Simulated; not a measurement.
Input file:

```
crystal:
  periodic: [false, false, false]
  atoms:
    - { symbol: W, position_ang: [0.173837, 0.156587, -0.52844] }
    - { symbol: O, position_ang: [0.244731, 0.089719, 2.59847] }
    - { symbol: H, position_ang: [-0.674983, 0.40176, 2.663427] }
    - { symbol: H, position_ang: [1.535827, -0.577009, 0.135999] }
    - { symbol: H, position_ang: [-0.643685, 1.3953, 0.281635] }
    - { symbol: H, position_ang: [-1.346891, -0.255771, 0.071476] }
    - { symbol: H, position_ang: [-0.014969, -1.439896, -0.031909] }
    - { symbol: H, position_ang: [0.242869, 0.357645, -2.256596] }
    - { symbol: H, position_ang: [1.194292, 1.190361, 0.378339] }
    - { symbol: H, position_ang: [0.718072, 0.836104, 2.1467] }
basis:
  gaussian: { orbitals: def2-TZVP }
hamiltonian:
  xc: pbe
  dispersion: d4
relax:
  f_tol: 0.03
  max_steps: 50
output:
  orbitals: {}
```

Run with:

```sh
dft run input.yaml --threads 4 --pin off --max-ram 5120MiB --backend cpu --events-out ev --progress --plain --runs-dir out
```

The fields are those of the run's last geometry, not of the input's.

Core potentials replace the inner electrons of W.

All numbers below come from RKS PBE-D4/def2-TZVP.

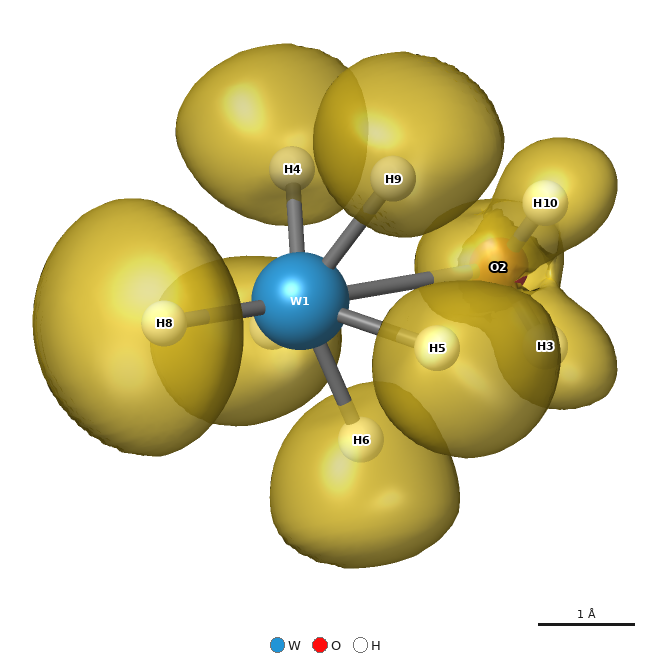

H8OW. Isosurface of the ELF at 0.75 (yellow), seen at a tilt. Core shells and regions of very low density are left out.

Q: What do the ELF domains correspond to?

A: The ELF exceeds this value in six regions around hydrogen nuclei and one joined region spread over several atoms (H, O), in which their bonds and any lone pairs are merged.

Values along some short contacts:
W–O (2.59 Å): the ELF is about 0.10 at the midpoint. O–H (0.97 Å): the ELF climbs to about 1 towards the hydrogen, as it does in any bond to H: a covalent bond by its length.

Run time: the PBE-D4/def2-TZVP relaxation behind this (10 atoms in its input) took 9.6 s on 4 threads of Arm Neoverse V1, with a peak memory of 0.19 GiB. The host was shared, so the time is rough. The program was a development build.
